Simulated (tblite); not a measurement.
## CH11ClSi4: molecular dynamics (part 1 of 3)

- system: CH11ClSi4
- method: GFN2-xTB Langevin dynamics, gas phase (tblite 0.8.0)

It belongs to a series of runs on one base structure; here: H on Si replaced by CH2Cl.

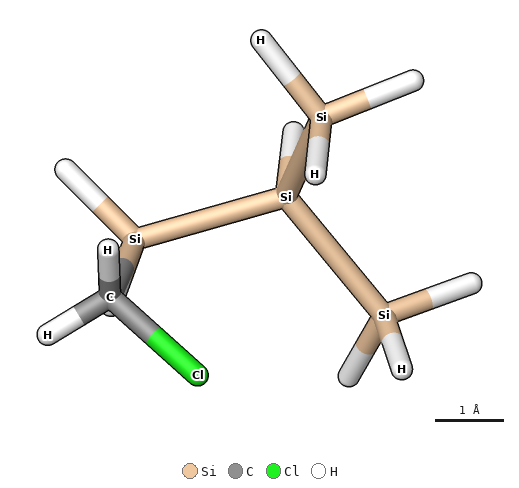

**Figure 1.** The structure as given in the input (stick view, seen at a tilt).

The input:
```
{"job": {"kind": "md", "xc": "GFN2-xTB", "basis": "xTB", "temperature": 200, "steps": 2000, "every": 50}, "charge": 0, "multiplicity": 1}
Si     1.975589    -1.447725     0.752986
Si     0.946602     0.261874    -0.458193
Si     0.599488     2.212372     0.774649
Si    -0.982471    -0.440974    -1.559166
C     -2.382770    -0.475803    -0.250694
Cl    -1.789213    -1.293413     1.224096
H      1.903597    -2.740318     0.066753
H      3.398101    -1.177154     0.983182
H      1.369299    -1.618886     2.072388
H      1.864985     0.617748    -1.570301
H      1.841359     2.747824     1.337617
H     -0.306356     1.977166     1.900648
H      0.000811     3.294015    -0.014409
H     -0.945181    -1.797863    -2.120600
H     -1.544125     0.398453    -2.629142
H     -3.262198    -1.025530    -0.574118
H     -2.694518     0.520245     0.054393
```

The first line tells a small driver script what to run in tblite; the rest is the geometry in Å.

Run on 1 CPU thread, shared host.

Run as:
```bash
OMP_NUM_THREADS=1 python <driver script> task.json out
```

Output:
```
t/fs     T/K      E/eV
    0.0   172.7   -521.71281
   25.0   135.0   -521.47979
   50.0   187.1   -521.38021
   75.0   179.5   -521.27512
  100.0   152.8   -521.20987
  125.0   242.8   -521.25677
  150.0   232.1   -521.33420
  175.0   240.6   -521.26030
  200.0   239.7   -521.28647
  225.0   253.3   -521.31400
  250.0   170.3   -521.29136
  275.0   160.6   -521.23832
  300.0   190.9   -521.25848
  325.0   242.3   -521.40495
  350.0   231.1   -521.39102
  375.0   208.0   -521.13366
  400.0   281.1   -521.23437
  425.0   262.2   -521.31087
  450.0   196.2   -521.15302
  475.0   177.0   -521.11747
  500.0   308.8   -521.14704
  525.0   343.9   -521.10496
  550.0   319.3   -520.97335
  575.0   274.9   -520.95472
  600.0   402.0   -521.15709
  625.0   423.8   -521.10228
  650.0   322.9   -520.87141
  675.0   290.0   -520.85697
  700.0   301.9   -520.97802
  725.0   211.9   -520.71209
  750.0   335.4   -520.88400
  775.0   411.1   -521.17810
  800.0   439.6   -521.23397
  825.0   307.2   -521.08196
  850.0   286.4   -520.92594
  875.0   325.5   -521.22376
  900.0   254.1   -520.93457
  925.0   368.3   -521.03711
  950.0   300.7   -520.81331
  975.0   337.0   -521.08547
 1000.0   360.4   -521.17479
```

Trajectory as extended XYZ (Å, eV, eV/Å), 41 frames, from step=0 to step=40:
```
17
Properties=species:S:1:pos:R:3:forces:R:3 step=0 time_fs=0.0 energy=-521.71281 temperature=172.7
Si    1.9756   -1.4477    0.7530    0.0016   0.0001   0.0029
Si    0.9466    0.2619   -0.4582    0.0054  -0.0042  -0.0053
Si    0.5995    2.2124    0.7746   -0.0010  -0.0057  -0.0016
Si   -0.9825   -0.4410   -1.5592   -0.0048  -0.0005  -0.0058
C    -2.3828   -0.4758   -0.2507   -0.0013   0.0027   0.0035
Cl   -1.7892   -1.2934    1.2241   -0.0077   0.0015  -0.0027
H     1.9036   -2.7403    0.0668    0.0008   0.0030   0.0017
H     3.3981   -1.1772    0.9832    0.0050  -0.0010  -0.0084
H     1.3693   -1.6189    2.0724    0.0047   0.0011   0.0033
H     1.8650    0.6177   -1.5703    0.0053   0.0029   0.0056
H     1.8414    2.7478    1.3376   -0.0060   0.0028   0.0033
H    -0.3064    1.9772    1.9006    0.0022   0.0006  -0.0006
H     0.0008    3.2940   -0.0144   -0.0001  -0.0039   0.0012
H    -0.9452   -1.7979   -2.1206   -0.0053   0.0010   0.0060
H    -1.5441    0.3985   -2.6291    0.0057  -0.0020  -0.0063
H    -3.2622   -1.0255   -0.5741    0.0000   0.0049  -0.0019
H    -2.6945    0.5202    0.0544   -0.0045  -0.0035   0.0049
17
Properties=species:S:1:pos:R:3:forces:R:3 step=1 time_fs=25.0 energy=-521.47979 temperature=135.0
Si    1.9579   -1.4713    0.7736    0.0674  -0.2558   1.3046
Si    0.9691    0.2538   -0.4142    0.1214   0.5994  -0.1251
Si    0.5701    2.3038    0.7373    0.9904  -0.2779   0.3227
Si   -0.9752   -0.4150   -1.5595    0.5417  -0.3032  -0.0890
C    -2.3871   -0.4783   -0.2527    0.3372   0.7462   0.0272
Cl   -1.7797   -1.3707    1.2029   -0.2593   0.3488  -0.3253
H     1.7193   -2.7295    0.0663    0.0464  -0.0833  -0.0099
H     3.4244   -1.4415    1.1064   -0.5743   0.0794  -0.2550
H     1.3088   -1.6332    2.1658    0.4147   0.1308  -0.9503
H     1.9971    0.6106   -1.4790   -0.3854  -0.0832   0.2605
H     1.8007    2.8497    1.4266   -0.4955  -0.3183  -0.3037
H    -0.4128    2.2178    1.8129   -0.1359  -0.0299  -0.0492
H     0.2084    3.3708   -0.1731   -0.2297   0.1966  -0.1908
H    -0.7928   -1.7390   -2.2313   -0.2564   0.3519   0.2582
H    -1.4098    0.5098   -2.6134   -0.1526  -0.0285   0.0025
H    -3.2723   -0.9985   -0.5984   -0.0830   0.0899   0.1120
H    -2.6385    0.5815    0.0331    0.0529  -1.1629   0.0106
17
Properties=species:S:1:pos:R:3:forces:R:3 step=2 time_fs=50.0 energy=-521.38021 temperature=187.1
Si    1.9246   -1.5349    0.7808    0.4377  -0.0398  -1.5671
Si    0.9797    0.3357   -0.3657   -0.6827  -0.8349  -0.0523
Si    0.5432    2.3518    0.7124   -0.8694  -0.3858  -0.2931
Si   -0.9319   -0.3885   -1.5988    0.5254   0.4195   1.1505
C    -2.3233   -0.5195   -0.2552    0.0351   0.6229  -0.3396
Cl   -1.7932   -1.4235    1.2230   -0.2362   0.5694  -0.5858
H     1.6727   -2.9188    0.2138    0.0040   0.7673   0.3351
H     3.3803   -1.3013    0.5410   -0.3028  -0.1897   0.2102
H     1.6876   -1.5123    2.1742   -0.1850  -0.0902   1.0037
H     2.0278    0.5563   -1.3593    0.1993   0.2056  -0.3394
H     1.7418    2.7383    1.3507    0.9934   0.4519   0.5727
H    -0.4662    2.1955    1.7658    0.0011  -0.0424  -0.0385
H     0.0814    3.4947   -0.0818    0.0231  -0.0631  -0.0927
H    -0.9879   -1.7187   -2.1367    0.1564  -0.5619  -0.3693
H    -1.4480    0.4877   -2.6345   -0.1951   0.1823  -0.1948
H    -3.1259   -1.0772   -0.7162   -0.2967  -0.2261   0.2616
H    -2.7361    0.4854   -0.0134    0.3926  -0.7851   0.3390
17
Properties=species:S:1:pos:R:3:forces:R:3 step=3 time_fs=75.0 energy=-521.27512 temperature=179.5
Si    1.9344   -1.5278    0.7405    0.1938   0.6117   0.7124
Si    0.9380    0.3143   -0.3431    0.2916   0.2451   0.2597
Si    0.5386    2.3708    0.7129   -0.2092  -0.6980   0.6096
Si   -0.8880   -0.3762   -1.5916    0.1822  -0.5758   0.3619
C    -2.2701   -0.6128   -0.2361    0.6220   0.1909  -1.4547
Cl   -1.8191   -1.4013    1.2364    0.2653  -0.6457   0.6164
H     1.2834   -2.6703    0.2102   -0.4419  -0.8996  -0.4550
H     3.3620   -1.7149    0.4715    0.0350   0.1182  -0.0161
H     1.7894   -1.7187    2.2153    0.0376   0.3151  -0.4328
H     1.8581    0.7235   -1.4306    0.1913  -0.0554  -0.0419
H     1.6440    2.9548    1.4789   -0.0634  -0.0838   0.0498
H    -0.6175    2.1628    1.6729    0.5358   0.3649  -0.5723
H     0.3324    3.2974   -0.3825   -0.3301   0.3030  -0.0583
H    -0.4292   -1.5578   -2.3664   -0.4304   0.0561   0.1967
H    -1.6451    0.4318   -2.5346   -0.0709   0.1915  -0.2354
H    -3.1766   -1.0062   -0.6541   -0.3725  -0.5676   0.0276
H    -2.4762    0.3930    0.0223   -0.4362   1.1296   0.4324
17
Properties=species:S:1:pos:R:3:forces:R:3 step=4 time_fs=100.0 energy=-521.20987 temperature=152.8
Si    1.9577   -1.5332    0.6653   -1.2059   0.3096   1.1266
Si    0.9561    0.3122   -0.3014    0.2730   0.1784  -0.8835
Si    0.5314    2.3675    0.6877    0.1280   1.2959   0.1537
Si   -0.8949   -0.4029   -1.5441    0.2731   0.8033  -0.5776
C    -2.3112   -0.5499   -0.3215   -0.3862  -2.1085   0.5500
Cl   -1.8080   -1.4144    1.2715   -0.2823   0.5345  -1.1822
H     1.1419   -2.7111    0.3134    0.2563   0.0670   0.1140
H     3.3342   -1.7803    0.4151    0.8018  -0.1723  -0.1902
H     1.8084   -1.2199    2.1384    0.1760  -0.3985  -0.5529
H     1.9587    0.7446   -1.3585   -0.2533  -0.0984   0.1533
H     1.6205    2.8675    1.6138   -0.5044  -0.3497  -0.3705
H    -0.7491    2.5596    1.3765    0.0110  -0.3734   0.2708
H     0.3276    3.5610   -0.2290    0.3575  -0.6300   0.1108
H    -0.9714   -1.7242   -2.1824    0.2010   0.1171  -0.2080
H    -1.4369    0.6764   -2.4956    0.3062  -0.7679   0.3993
H    -3.0983   -1.1973   -0.7911    0.4540   0.6928   0.8018
H    -2.6989    0.3680    0.0108   -0.6060   0.9002   0.2846
17
Properties=species:S:1:pos:R:3:forces:R:3 step=5 time_fs=125.0 energy=-521.25677 temperature=242.8
Si    1.9949   -1.5233    0.6511    0.8800  -0.5192  -0.1301
Si    0.9819    0.2994   -0.3013   -0.4867  -0.1052  -0.3566
Si    0.5379    2.3500    0.7091    0.6956   0.0420  -0.6836
Si   -0.9039   -0.4109   -1.4783   -0.5215  -0.1052   0.8345
C    -2.4233   -0.5768   -0.2594   -0.8132  -0.1366  -0.2092
Cl   -1.8340   -1.3542    1.1933    0.4901  -0.9395   0.7747
H     1.4224   -2.8800    0.5400    0.0273   0.2673  -0.2643
H     3.3811   -1.5179    0.0484   -0.5700  -0.1833   0.2312
H     2.2336   -1.4564    2.0737    0.0423   0.2236   0.4597
H     1.8053    0.5693   -1.4993    0.2318   0.1349  -0.0587
H     1.5049    2.6566    1.7563    0.0934   0.1385   0.0614
H    -0.7422    2.2484    1.3470   -0.5837   0.1855   0.1724
H     0.6307    3.3865   -0.3746   -0.1902  -0.3003   0.5906
H    -0.9699   -1.5984   -2.3032    0.0944  -0.4984  -0.0475
H    -1.3972    0.5552   -2.4006   -0.3490   0.7956  -0.6470
H    -3.3162   -1.1970   -0.6107    1.1625   0.9334   0.2936
H    -2.7693    0.3515    0.2167   -0.2031   0.0668  -1.0212
17
Properties=species:S:1:pos:R:3:forces:R:3 step=6 time_fs=150.0 energy=-521.33420 temperature=232.1
Si    2.1202   -1.5385    0.6531   -0.2606  -0.2463  -0.0595
Si    0.9765    0.2732   -0.3566    0.5626   0.0326  -0.0448
Si    0.5897    2.2712    0.7599   -1.2294  -0.5026   0.7955
Si   -0.9939   -0.3433   -1.4384    0.8274  -0.4411  -1.2012
C    -2.4901   -0.5261   -0.3364   -0.3850  -0.0302   1.6836
Cl   -1.8765   -1.3127    1.1898    0.0679   0.0626  -0.0991
H     1.2491   -2.6945    0.3155    0.2190   0.1517   0.3038
H     3.3901   -1.8677   -0.0095   -0.0062   0.1264  -0.0114
H     2.4854   -1.5247    2.0951   -0.2724   0.0612  -0.3666
H     1.9833    0.6208   -1.4482   -0.4427  -0.0363   0.2233
H     1.4027    2.5945    1.9210    0.1521  -0.0168   0.1002
H    -0.8668    2.3444    1.2661    0.9030  -0.1628  -0.2379
H     0.6206    3.3880   -0.1190    0.1784   0.7337  -0.5851
H    -0.8104   -1.7697   -1.9450   -0.1198   0.6733   0.1650
H    -1.4919    0.4186   -2.6197    0.1021  -0.1352   0.2634
H    -3.1394   -1.2887   -0.7232   -0.5721   0.0657  -0.2270
H    -3.0478    0.3343    0.0745    0.2757  -0.3359  -0.7022
17
Properties=species:S:1:pos:R:3:forces:R:3 step=7 time_fs=175.0 energy=-521.26030 temperature=240.6
Si    2.1704   -1.5598    0.6442   -1.0156   0.2459   0.3819
Si    0.9882    0.2570   -0.3821   -0.5238  -0.3083   0.5153
Si    0.5837    2.2300    0.8189    1.0745   0.3699   0.1837
Si   -0.9872   -0.3466   -1.5206   -0.3403  -0.0887   1.1103
C    -2.5183   -0.5274   -0.2994    1.4334   2.0336   0.3425
Cl   -1.9239   -1.2390    1.2032    0.4220  -0.1266   0.4666
H     1.3593   -2.7886    0.7474   -0.0597   0.2195   0.0011
H     3.3126   -2.0412   -0.0755    0.6395   0.0095  -0.3229
H     2.5510   -1.2293    2.0326    0.0409   0.0164  -0.2399
H     1.7204    0.5221   -1.5978    0.6405   0.3024  -0.5361
H     1.5378    2.2918    2.0036   -0.4377   0.0760  -0.6634
H    -0.7257    2.1418    1.4325   -0.3066   0.1515   0.0014
H     0.7525    3.5325    0.0356   -0.1871  -0.8136   0.5184
H    -0.8496   -1.7583   -1.7336    0.1243  -0.7088  -0.5454
H    -1.4059    0.3396   -2.7394   -0.1605   0.0003  -0.0135
H    -3.2728   -1.1819   -0.5706   -1.3853  -0.8937  -0.9481
H    -2.9343    0.4563   -0.0075    0.0412  -0.4853  -0.2520
17
Properties=species:S:1:pos:R:3:forces:R:3 step=8 time_fs=200.0 energy=-521.28647 temperature=239.7
Si    2.1267   -1.5184    0.6390    0.3329   0.2386  -1.0794
Si    0.9698    0.2470   -0.4688    1.1167  -0.0698  -0.2361
Si    0.5798    2.1453    0.8591    0.0197  -0.4030  -0.8255
Si   -0.9506   -0.4666   -1.5257   -0.0522  -0.5429  -0.9308
C    -2.4000   -0.4041   -0.2856    0.1720  -0.4374   0.0225
Cl   -1.9596   -1.1588    1.2622    0.1879   0.0826   0.3306
H     1.4669   -2.6901    1.1874   -0.1833  -0.1413  -0.0985
H     3.1425   -1.9309   -0.4058   -0.4821  -0.0403   0.5397
H     2.9221   -1.0266    1.7348    0.2560   0.2436   0.4134
H     2.1037    0.6505   -1.5499   -1.0313  -0.2838   0.6864
H     1.5638    2.0963    1.8903    0.5648   0.1620   0.6391
H    -0.6953    1.9440    1.5116   -0.3485   0.2429   0.0867
H     0.7194    3.4085    0.1260   -0.1865  -0.0359   0.1615
H    -1.0374   -1.7379   -2.3837    0.0506   0.6106   0.7477
H    -1.4945    0.5019   -2.4696   -0.0244   0.2722  -0.3379
H    -3.2550   -0.9683   -0.5976   -0.4442  -0.2765  -0.4175
H    -2.7407    0.6020   -0.1155    0.0517   0.3785   0.2979
17
Properties=species:S:1:pos:R:3:forces:R:3 step=9 time_fs=225.0 energy=-521.31400 temperature=253.3
Si    2.1234   -1.4601    0.5952   -0.2747  -0.6537   0.0318
Si    0.9932    0.2082   -0.4902   -0.3218  -0.0714   0.5498
Si    0.5999    2.0501    0.8614   -0.1886   0.3559   0.6064
Si   -0.9120   -0.4843   -1.5824   -0.9137   0.2078   0.3039
C    -2.3298   -0.3480   -0.2706   -1.1160  -0.8091   0.1883
Cl   -2.0176   -1.1235    1.3514    0.2154   0.2343  -0.6140
H     1.0136   -2.3006    1.1183    0.4437   0.1937   0.1865
H     2.8574   -2.3835   -0.2576    0.1128  -0.0714  -0.2276
H     3.1345   -1.0301    1.5515   -0.1001   0.0615   0.2393
H     1.6599    0.6800   -1.6686    0.7772   0.4033  -0.6457
H     1.5552    2.4178    1.9238    0.0982  -0.2652  -0.1615
H    -0.6725    2.1925    1.5727   -0.1258  -0.4294   0.0715
H     0.4864    3.2621    0.0980    0.1770   0.5176  -0.5686
H    -1.1223   -1.7782   -2.2350    0.0950   0.0185  -0.0449
H    -1.3198    0.5955   -2.5270    0.0051  -0.3557   0.0510
H    -3.3249   -0.7872   -0.5537    1.0034   0.2325  -0.0886
H    -2.5473    0.6816   -0.0461    0.1128   0.4309   0.1222
17
Properties=species:S:1:pos:R:3:forces:R:3 step=10 time_fs=250.0 energy=-521.29136 temperature=170.3
Si    2.1346   -1.4950    0.5821    0.1683   0.4207   0.3372
Si    1.0444    0.2353   -0.5217    0.1369   0.3224  -0.6834
Si    0.5345    2.0929    0.8768    1.0056  -0.1905  -0.8859
Si   -0.9406   -0.5235   -1.5992    0.3081   0.0938   0.7029
C    -2.2941   -0.3322   -0.2258   -1.0406   0.7988   0.0504
Cl   -2.0192   -1.0986    1.3659    0.3194  -0.0932  -0.2010
H     1.2372   -2.1145    1.5262   -0.3773  -0.2399   0.2357
H     2.7007   -2.6099   -0.1608    0.1964   0.0092  -0.1330
H     3.1303   -0.8760    1.4965    0.0315  -0.2082  -0.3270
H     2.0325    0.7416   -1.6340   -0.6668  -0.3285   0.6009
H     1.7823    2.3859    1.6850   -0.8815   0.0279  -0.2669
H    -0.6621    1.7492    1.6198   -0.0191   0.2768   0.2667
H     0.3012    3.1618   -0.1553   -0.0125  -0.1737   0.7116
H    -0.9217   -1.9104   -2.0283    0.0386  -0.4395   0.0891
H    -1.6335    0.0457   -2.7470   -0.0640   0.3949  -0.1677
H    -3.2950   -0.7064   -0.5365    0.6847   0.1761   0.0185
H    -2.4459    0.7541    0.0231    0.1723  -0.8471  -0.3480
17
Properties=species:S:1:pos:R:3:forces:R:3 step=11 time_fs=275.0 energy=-521.23832 temperature=160.6
Si    2.1509   -1.5275    0.5620   -0.1568   0.8558  -0.4170
Si    1.0493    0.2824   -0.5716   -1.1026  -0.4011   1.3383
Si    0.5006    2.1192    0.8340   -0.4841   0.3749   0.4542
Si   -0.9317   -0.5796   -1.5182   -0.0198  -0.2739  -0.3773
C    -2.3285   -0.2995   -0.2111    0.1085   0.8840   0.0521
Cl   -2.0137   -1.0994    1.3643    0.0949   0.1292  -0.3326
H     1.3535   -2.1268    1.5937   -0.4000  -0.2962   0.1963
H     2.6463   -2.4606   -0.4216   -0.0868  -0.4515  -0.3270
H     3.3762   -1.1769    1.2349    0.4443   0.3452   0.2855
H     1.9241    0.7469   -1.5876    0.7213   0.4245  -0.9040
H     1.6567    2.5497    1.5830    0.6692   0.1290   0.0314
H    -0.3459    1.8111    2.0092   -0.0913  -0.3300  -0.3335
H    -0.1141    3.4576    0.5076    0.2330  -0.6146  -0.3534
H    -0.6803   -2.0654   -1.6308   -0.3238   0.5690  -0.0256
H    -1.6114   -0.1604   -2.8409    0.4659  -0.2334   0.8719
H    -3.2565   -0.6983   -0.5830   -0.3487  -0.2021  -0.0044
H    -2.5120    0.7864    0.0114    0.2768  -0.9088  -0.1548
17
Properties=species:S:1:pos:R:3:forces:R:3 step=12 time_fs=300.0 energy=-521.25848 temperature=190.9
Si    2.1745   -1.4686    0.5080   -0.7591  -0.6710  -0.1258
Si    1.0212    0.3155   -0.5232    0.8237  -1.1515  -1.0421
Si    0.5401    2.0680    0.8228    0.6229   0.3058   0.3710
Si   -0.9126   -0.6439   -1.4006   -0.4863   0.1144   0.0034
C    -2.4233   -0.3050   -0.2412    0.2260  -0.1796   0.1703
Cl   -2.0005   -1.0590    1.3357   -0.2051  -0.2075  -0.1334
H     1.1596   -2.1033    1.4560    0.7740   0.4681  -0.2823
H     2.3757   -2.6181   -0.4361    0.1434   0.5004   0.2925
H     3.4624   -1.1195    1.1318   -0.2322  -0.1470   0.0137
H     1.8233    0.7333   -1.8081   -0.5048  -0.2083   0.8246
H     1.8404    2.7453    1.1612   -0.7221  -0.1755   0.1578
H    -0.3392    1.6453    1.9181    0.2584   0.2715   0.0312
H    -0.1820    2.8932   -0.1061   -0.3992   0.6959  -0.0886
H    -1.0773   -2.0810   -1.6130    0.2302  -0.2085   0.1068
H    -1.4656   -0.1643   -2.6619   -0.0052   0.2742  -0.3345
H    -3.3559   -0.7305   -0.6319    0.2896   0.0043   0.3851
H    -2.5978    0.7199    0.0515   -0.0542   0.3143  -0.3496
```

The tblite run behind this (17 atoms in its input) took 82 s on one thread (processor not recorded).
